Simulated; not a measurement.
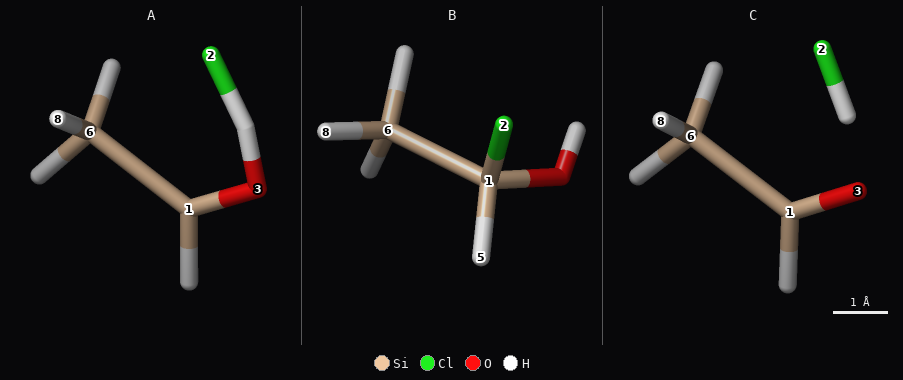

Three geometries of Si$_{2}$H$_{5}$OCl: a saddle point and the two minima that it joins, in shuffled order. Style: stick. Shown at a tilt. Sticks join atoms that are closer than about 1.2 times the sum of their covalent radii (a little more with hydrogen).

Stationary points at PBE0-D4/def2-TZVP, single-point energies with PBE-QIDH (def2-TZVPP where no basis is named). The energies are electronic, without zero-point or thermal terms, and both ends are the minima reached downhill from the saddle, with any fragments still in contact.

Question: Identify the saddle point and describe the reaction.

Answer: Frame A is the saddle point. Counted by bonded pieces, B holds Si₂H₅ClO and C holds HCl + Si₂H₄O. From B over the saddle to C, a bond forms: Cl–H (3.30 → 1.51 → 1.36 Å). Bonds break: Cl–Si (2.07 → 3.26 → 3.52 Å), H–O (0.96 → 1.26 → 1.53 Å). The saddle has one imaginary mode, 271i cm⁻¹. With PBE-QIDH the barrier is 2.76 eV from B and 0.05 eV from C, and C lies 2.71 eV above B. By Pauling bond orders of the changing bonds the saddle lies closer to C, the higher end, as Hammond's postulate suggests.

Timing: 6 timed runs behind this (inputs of 9 atoms) needed 9 s to 3.7 min of wall time each (median 1.7 min), on 4 threads of Intel Xeon at 2.5 GHz. Launch command: `dft run in.yaml --threads 4 --pin off --events-out ev --progress --plain --max-ram 9574MiB`. The hosts were shared with other jobs. The program was a development build.
